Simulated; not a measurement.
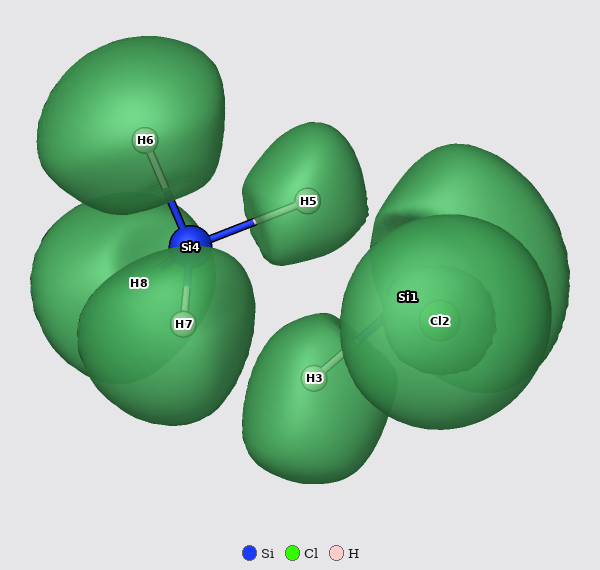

Figure 1: ClHSi···SiH₄. Isosurface of the ELF at 0.75 (green), seen at an oblique angle. Core shells and regions of very low density are left out.

The product side of a reaction path; geometry: PBE0-D4/def2-TZVP.

Level of theory: RKS PBE0-D4/def2-TZVPP.

```xyz
8

Si   -1.2545   -0.9820   -0.9928
Cl   -0.6470    0.2923   -2.5646
H     0.1516   -1.4608   -0.5933
Si    0.4366    0.3865    0.7985
H    -1.0512    0.1884    0.2679
H     0.1472    1.6405    1.5450
H     1.4793    0.6374   -0.2144
H     0.7380   -0.7022    1.7535
```

**Identify the bonds, lone pairs and shells in this picture.**

At this value the surface marks out five regions around hydrogen nuclei, one region on Cl in which the atom's valence shell and bonds are merged and one lobe on Si, pointing away from the bonds (lone pairs). Profiles from the grid: Si1···H5 (1.73 Å): the ELF climbs to about 1 towards the hydrogen, whose own shell it is. Si–Cl (2.11 Å): the ELF peaks at about 0.85 between the atoms, as expected for a polar covalent bond.

The PBE0-D4/def2-TZVPP run behind this (8 atoms in its input) took 3.4 s on 2 threads of Arm Neoverse V1. The command was `dft run in.yaml --threads 2 --pin off --events-out ev --progress --plain --max-ram 4352MiB`. The host was shared, so the time is rough. The program was a development build.
